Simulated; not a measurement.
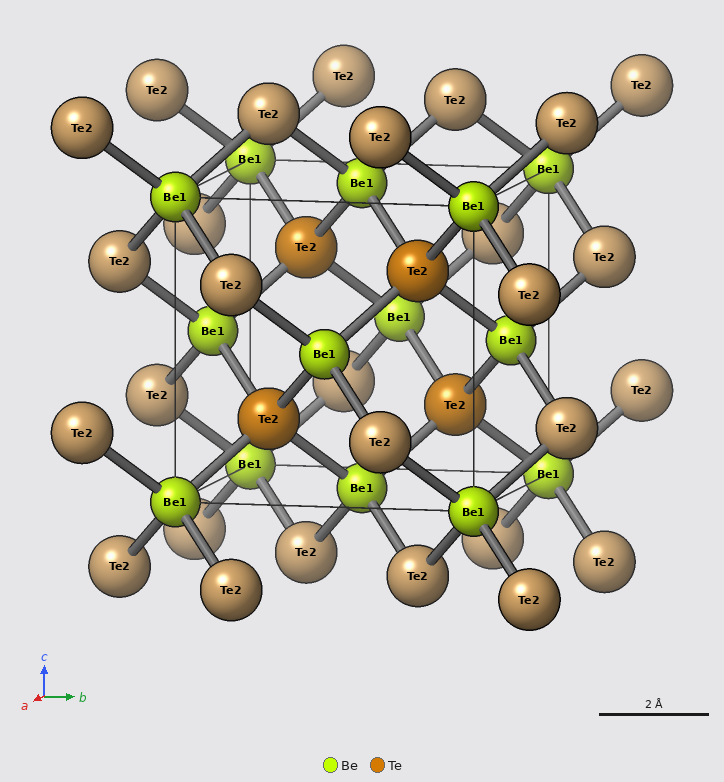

Figure 1. The input geometry (ball-and-stick view of the cell 4 times as large as that of the calculation, set on its symmetry axes, seen slightly off an axis; neighbours outside the cell are drawn fainter; atoms are numbered from 1 in the order of the input). An atom can appear more than once, as a periodic image. Near neighbours in the periodic cell (some may lie outside the picture): Be has 4 Te at 2.45 Å; Te has 4 Be at 2.45 Å.

## Geometry relaxation of BeTe

System: BeTe (2 atoms in the cell).
Method: DFT, PBE, all-electron LAPW, scalar-relativistic, no spin polarisation.

It belongs to a series of runs on one base structure; here: cell and atoms relaxed, LAPW. Figures and captions count atoms from 1; the log counts them from 0 in places.

The program's output:
```
The last accepted step is kept in [file] (removed where the run ends without a failure and the disk answers)
LAPW: plane waves up to 8.173 Å⁻¹, error target 5.0e-4 eV per atom; small_component_spin mean_spin; Be in spheres of 0.949 Å, 4 of its electrons in bands, Dirac shells []; Te in spheres of 1.430 Å, 24 of its electrons in bands, Dirac shells [] (how accurate: hamiltonian.pseudopotentials.lapw.basis_error, Limitations)
Engine: dft, aarch64-unknown-linux-gnu
Pseudopotentials: kind: all_electron
Pseudopotential: Be, LAPW, valence charge 4, lapw/all_electron/scalar/gaussian/Be, Koelling and Harmon's equation, gaussian nucleus
Pseudopotential: Te, LAPW, valence charge 24, lapw/all_electron/scalar/gaussian/Te, Koelling and Harmon's equation, gaussian nucleus
Functional definition: PBE
  parameter kappa = 0.804
  parameter beta = 0.06672455060314922
  exchange = pbe_x(kappa = kappa, mu = beta*pi^2/3)
  correlation = pbe_c(beta = beta)
Crystal: 2 atoms, lattice volume = 45.417 Å³
Basis set: ecut = 254.49623338975266 eV, 411 PW (Γ), exchange–correlation at level 2
Bands: 18, of which v1, the nominal top of the filled ones, is band 14 counted from 1 (13 counted from 0)
Symmetry: 24 space group operations
Space group: F-43m (ITA 216), of the structure as read, at distance tolerance 3.6e-5 Å
k-points: 84 of 2197 (time reversal used)
Non-local potential: Be, projectors of the file, none
Non-local potential: Te, projectors of the file, none
Initial density: superposition of atomic densities (chi_scale 0.1, normalization cell, long waves kept (reshape's long-wave potential 0.00 eV rms))
Initial wavefunctions: plane waves of lowest kinetic energy (no species holds an atomic orbital)
Functional: x = pbe(κ = 0.804, μ = 0.2195149727645171), c = pbe(β = 0.06672455060314922)
iter 1 solved again at ethr=1.43e-3 eV; its pass at ethr=1.00e-1 eV (dr2=4.01e-1 eV) is discarded
SCF iter   1: F=—  HF=-185287.104473 eV  |F-HF|=—  |Δ(HF+E_count)|=         —  Δρ=2.54e-2  dr2=4.03e-1  ethr=1.43e-3  ⟨swp⟩=2.0  Hψ=10327  notcnv=0
preconditioner: auto → none  [insulator: Δε(μ)=2.055 eV  Ē_g=10.163 eV  σ=0.050 eV  W_gap=1.00  n_scr=14 (ndim 8)  ℏωp=15.6 eV  f_vac=0.008  D(μ)=0.00/eV (n_scr^D=0)  ε∞_Penn≈3.4]
SCF iter   2: F=—  HF=-185287.006557 eV  |F-HF|=—  |Δ(HF+E_count)|=   9.79e-2  Δρ=1.00e-2  dr2=5.52e-2  ethr=1.43e-3  ⟨swp⟩=3.0  Hψ=4726  notcnv=0
iter 3 solved again at ethr=6.59e-6 eV; its pass at ethr=1.97e-4 eV (dr2=1.84e-3 eV) is discarded
SCF iter   3: F=—  HF=-185287.002851 eV  |F-HF|=—  |Δ(HF+E_count)|=   3.71e-3  Δρ=2.08e-3  dr2=1.82e-3  ethr=6.59e-6  ⟨swp⟩=2.0  Hψ=7556  notcnv=0
SCF iter   4: F=—  HF=-185287.002652 eV  |F-HF|=—  |Δ(HF+E_count)|=         —  Δρ=5.41e-4  dr2=1.63e-4  ethr=6.51e-6  ⟨swp⟩=3.0  Hψ=4425  notcnv=0
the basis was enlarged: its passes take 147.8 KiB over the memory plan, 1 of 1 planned eigensolver slots
SCF iter   5: F=—  HF=-185287.002722 eV  |F-HF|=—  |Δ(HF+E_count)|=   6.96e-5  Δρ=1.09e-4  dr2=4.85e-6  ethr=5.81e-7  ⟨swp⟩=2.0  Hψ=4197  notcnv=0
SCF iter   6: F=-185287.002729 eV  HF=-185287.002729 eV  |F-HF|=1.60e-7  |Δ(HF+E_count)|=   7.10e-6  Δρ=1.21e-5  dr2=4.66e-8  ethr=1.73e-8  ⟨swp⟩=3.0  Hψ=4448  notcnv=0
SCF 1 converged in 6 iterations: F = -185287.002729 eV  dr2 = 4.66e-8
relax step   1: F+E_penalty+E_count = -185287.00272900 eV  Δ(F+E_penalty+E_count) = +0.000e0 eV  max|allowed force component| = 5.551e-17 eV/Å  Δτ_max = 0.0000 Å  P = +0.006 GPa  Ω = 45.417 Å³  (6 SCF iters, accepted)
Initial density: handed on by an earlier stage of this run
Initial wavefunctions: those handed on with the density
iter 1 solved again at ethr=1.66e-10 eV; its pass at ethr=1.00e-1 eV (dr2=4.66e-8 eV) is discarded
SCF iter   1: F=—  HF=-185287.002729 eV  |F-HF|=—  |Δ(HF+E_count)|=         —  Δρ=1.21e-5  dr2=4.66e-8  ethr=1.66e-10  ⟨swp⟩=4.4  Hψ=7594  notcnv=0
preconditioner: auto → none  [insulator: Δε(μ)=2.042 eV  Ē_g=10.212 eV  σ=0.050 eV  W_gap=1.00  n_scr=14 (ndim 8)  ℏωp=15.6 eV  f_vac=0.057  D(μ)=0.00/eV (n_scr^D=0)  ε∞_Penn≈3.3]
SCF iter   2: F=-185287.002729 eV  HF=-185287.002729 eV  |F-HF|=5.38e-8  |Δ(HF+E_count)|=   1.21e-7  Δρ=6.79e-6  dr2=1.59e-8  ethr=1.66e-10  ⟨swp⟩=3.0  Hψ=4465  notcnv=0
SCF 2 converged in 2 iterations: F = -185287.002729 eV  dr2 = 1.59e-8
relax step   2: F+E_penalty+E_count = -185287.00272902 eV  Δ(F+E_penalty+E_count) = -2.002e-8 eV  max|allowed force component| = 6.129e-17 eV/Å  Δτ_max = 0.0000 Å  P = +0.006 GPa  Ω = 45.417 Å³  stress off target by 6.04e-3 GPa  SCF on the basis re-selected at this cell (its energy is not comparable with the rows above)  (2 SCF iters)
```

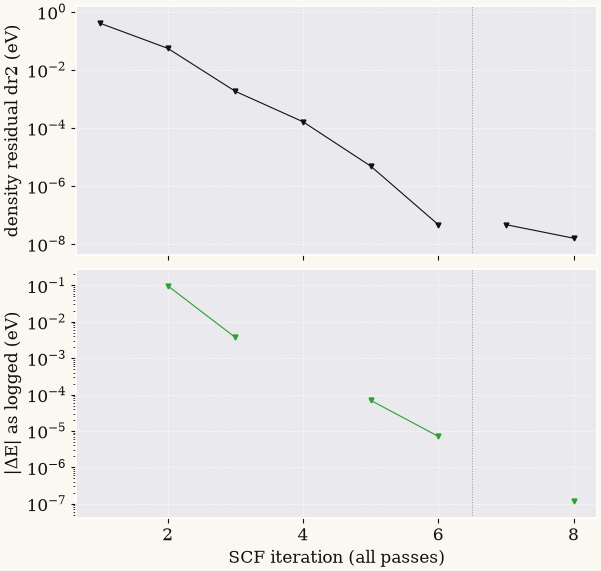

Figure 2. Convergence of the self-consistent field: density residual dr2 and size of the energy change against the SCF iteration. The dotted lines part the SCF passes of the relaxation: geometry steps, rejected trials and re-solves on a re-selected basis. The passes take 6 and 2 iterations.

```
basis re-selected at this cell: Δ(F+E_penalty+E_count) = -2.002e-8 eV, ΔP = +0.000 GPa vs the last step (what re-selecting the basis moved, after the strain that the cell walked since its last selection, with what the two solves' SCF thresholds leave and, on support functions, any second-order correction that the steps lacked; it is no measure of the basis error at this ecutwfc). This SCF's stress stands 6.04e-3 GPa from its target on what of the cell is left free (relax.cell.stress_tol is 5.00e-2 GPa) and its largest allowed force component is 6.13e-17 eV/Å (relax.f_tol is 5.00e-3 eV/Å): within both
SCF converged after 2 iterations
Free energy (F): -185287.002729 eV
Harris-Foulkes:  -185287.002729 eV  (|F-HF|=5.38e-8)
Internal energy: -185287.002729 eV  (E = F + TS)
E sigma→0 (E₀):  -185287.002729 eV
Fermi energy:    9.794456 eV
--- Per-component energies (eV) ---
  E_band       = -1326.557464
  E_kinetic    = 195654.830830
  E_xc         = -4870.099333
  E_electrostatic = -376071.734226  (all electrons and nuclei)
  E_smearing   = -0.000000  (= −TS)
  E_closure    = 0.000000  (closes the sum)
  E_atoms      = -185279.416502  (free atoms, spherical and without spin; not in F)
  Σ components = -185287.002729   (vs F -185287.002729, Δ=0.00e0)
  Basis errors (estimates in eV, not in F): energy 2.6e-4 per atom: plane waves 2.4e-4 (1.4e-4 summed), levels above the bands 3.6e-62, relativity 7.1e-9, radial functions 2.0e-5, core shells 2.2e-9; eigenvalues (radial functions only) 5.0e-7; not estimated: angular momenta, meshes, grids; target (lapw.basis_error) 5.0e-4; muffin-tin radii Be 0.949 Å, Te 1.430 Å
--- Forces (eV/Å), atoms counted from 1 ---
  atom   1  Be     0.00000000     0.00000000    -0.00000000
  atom   2  Te    -0.00000000    -0.00000000     0.00000000
  max |Σ_I F_I| component: 8.10e-17 eV/Å
--- Stress (GPa, compression-positive) ---
        0.006044      -0.000000      -0.000000
       -0.000000       0.006044       0.000000
       -0.000000       0.000000       0.006044
  P = ⅓ Tr σ = 0.0060 GPa (0.060 kbar)
--- Band table (eV; the first three rows and the last of 84) ---
  k-point 0: bands = ["-150.0343", "-100.0741", "-100.0741", "-100.0741", "-91.7085", "-27.4224", "-27.4224", "-27.4224", "-27.4103", "-27.4103", "-3.4148", "8.7728", "8.7728", "8.7728", "12.4146", "12.4146", "12.4146", "12.4765"]
  k-point 1: bands = ["-150.0343", "-100.0742", "-100.0741", "-100.0741", "-91.7085", "-27.4223", "-27.4222", "-27.4222", "-27.4103", "-27.4103", "-3.3597", "8.1871", "8.6789", "8.6789", "12.3653", "12.5544", "12.5544", "13.0755"]
  k-point 2: bands = ["-150.0343", "-100.0742", "-100.0742", "-100.0742", "-91.7084", "-27.4220", "-27.4217", "-27.4217", "-27.4102", "-27.4102", "-3.1991", "7.0234", "8.4505", "8.4505", "12.2429", "12.8853", "12.8853", "14.2587"]
  k-point 83: bands = ["-150.0343", "-100.0742", "-100.0742", "-100.0742", "-91.7084", "-27.4205", "-27.4195", "-27.4165", "-27.4109", "-27.4089", "-1.6307", "4.2471", "5.1627", "5.7893", "13.7682", "14.0787", "14.4220", "15.4876"]
--- Relaxed structure (1 steps of the walk, 1 accepted, 1 SCFs on fresh bases) ---
  F+E_penalty+E_count = -185287.00272902 eV   max|allowed force component| = 6.129e-17 eV/Å   (the final SCF, on the basis selected at the relaxed cell)
  cell:  # Å, volume = 45.4168 Å³
    - [0.0, 2.8317972517, 2.8317972517]
    - [2.8317972517, 0.0, 2.8317972517]
    - [2.8317972517, 2.8317972517, 0.0]
  atoms:
    - { symbol: Be, position: [0.0, 0.0, 0.0] }
    - { symbol: Te, position: [0.25, 0.25, 0.25] }
```

Trajectory as extended XYZ (Å, eV, eV/Å), 2 frames, from step=1 to step=2:
```
2
Lattice="0.0000 2.8318 2.8318 2.8318 0.0000 2.8318 2.8318 2.8318 0.0000" Properties=species:S:1:pos:R:3:forces:R:3 step=1 energy=-185287.00273 pressure_GPa=0.01
Be    0.0000    0.0000    0.0000    0.0000   0.0000   0.0000
Te    1.4159    1.4159    1.4159    0.0000   0.0000   0.0000
2
Lattice="0.0000 2.8318 2.8318 2.8318 0.0000 2.8318 2.8318 2.8318 0.0000" Properties=species:S:1:pos:R:3:forces:R:3 step=2 energy=-185287.00273 pressure_GPa=0.01
Be    0.0000    0.0000    0.0000    0.0000   0.0000   0.0000
Te    1.4159    1.4159    1.4159    0.0000   0.0000   0.0000
```

This output came from the following input.

The input:
```yaml
crystal:
  lattice:
    - [0.0, 2.8317972517, 2.8317972517]
    - [2.8317972517, 0.0, 2.8317972517]
    - [2.8317972517, 2.8317972517, 0.0]
  atoms:
    - { symbol: Be, position: [0.0, 0.0, 0.0] }
    - { symbol: Te, position: [0.25, 0.25, 0.25] }
kpoints:
  mp_grid: { grid: [13, 13, 13] }
scf:
  occupations: { method: fermi_dirac, width: 0.05 }
hamiltonian:
  xc: pbe
  pseudopotentials: { kind: all_electron, lapw: { basis_error: 0.0005 } }
output:
  forces: true
  stress: true
  eigenvalues: true
relax:
  f_tol: 0.005
  max_steps: 12
  cell: {}
```

Run as:
```bash
dft run input.yaml --threads 1 --pin off --max-ram 2048MiB --backend cpu --events-out ev --progress --plain --runs-dir out
```

Key numbers:

- outcome: converged
- space group (tolerance 0.01 Å): F-43m (216)
- electrons in bands (core shells apart): 28
- free energy: −185287.0027 eV
- Fermi energy: 9.794 eV
- gap on the k-point mesh: 2.04 eV
- pressure: 0.01 GPa
- final volume: 45.42 Å³
- largest force (length of the vector) at the end: under 0.001 eV/Å
- final cell: a = 4.005 Å, b = 4.005 Å, c = 4.005 Å, α = 60.00°, β = 60.00°, γ = 60.00°
- hardware: 1 thread of Arm Neoverse V1, 112 GiB of memory available, shared host
- wall time: 37 s
- peak memory: 0.36 GiB
